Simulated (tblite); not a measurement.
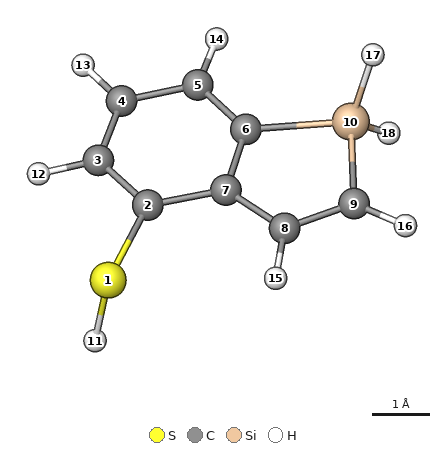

C₈H₈SSi, before the relaxation. A ball-and-stick model, seen at a tilt.

Computed with GFN2-xTB geometry optimisation, gas phase (tblite).

```xyz
18

S     1.8206    2.5476    0.4337
C     1.2463    0.8709    0.2677
C     2.1896   -0.1302    0.3563
C     1.8816   -1.4621    0.2390
C     0.5563   -1.7948    0.0623
C    -0.3639   -0.8007   -0.0216
C    -0.1105    0.5510    0.0762
C    -1.2117    1.4220   -0.0210
C    -2.3986    0.8795   -0.2086
Si   -2.2073   -0.9501   -0.2680
H     2.3388    2.9270   -0.8270
H     3.2247    0.1609    0.5088
H     2.6141   -2.2544    0.3175
H     0.3016   -2.8273   -0.0330
H    -1.1355    2.5374    0.0425
H    -3.3455    1.3905   -0.2981
H    -2.8539   -1.5152    0.9011
H    -2.5555   -1.5457   -1.5393
```

### What does the optimiser find from here?

Over 95 geometry steps the energy falls by 13.6 kcal/mol. H11 moves most after the best rigid fit: 1.25 Å. Largest moves by element: H 1.25 Å, S 0.43 Å, C 0.21 Å, Si 0.15 Å. Among the contacts that change: S1–H11 1.415 → 1.332 Å, C7–C8 1.407 → 1.454 Å, C9–Si10 1.841 → 1.882 Å, C8–H15 1.120 → 1.082 Å. Among the angles between lasting bonds that change: C2–S1–H11 106.7° → 95.7°, C5–C6–C7 126.1° → 119.9°, C9–Si10–H17 108.4° → 114.3°. Among other motions, torsion angles change about S1–C2 by about 80°. The run took 3.3 s on 1 thread of Intel(R) Xeon(R) Processor @ 2.50GHz (shared host).

Final geometry:

```xyz
18

S     1.6062    2.6727    0.0855
C     1.2112    0.9445    0.0823
C     2.2132   -0.0154    0.1806
C     1.8913   -1.3591    0.1798
C     0.5668   -1.7661    0.0791
C    -0.4371   -0.8259   -0.0202
C    -0.1176    0.5430   -0.0182
C    -1.2589    1.4366   -0.1281
C    -2.4645    0.8629   -0.2190
Si   -2.3121   -1.0128   -0.1741
H     2.9236    2.5076    0.1966
H     3.2478    0.2900    0.2591
H     2.6810   -2.0920    0.2591
H     0.3257   -2.8191    0.0783
H    -1.0903    2.5050   -0.1332
H    -3.3650    1.4478   -0.3067
H    -2.9165   -1.6376    1.0038
H    -2.7136   -1.6757   -1.4162
```

After the run, drawn alike:

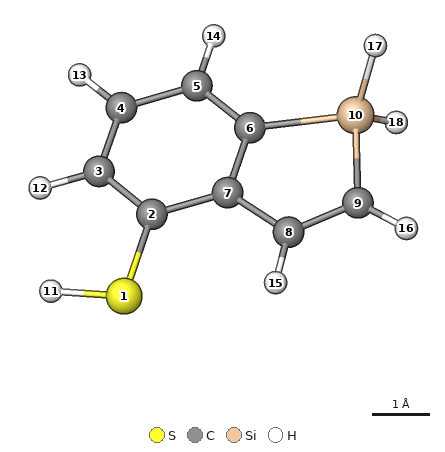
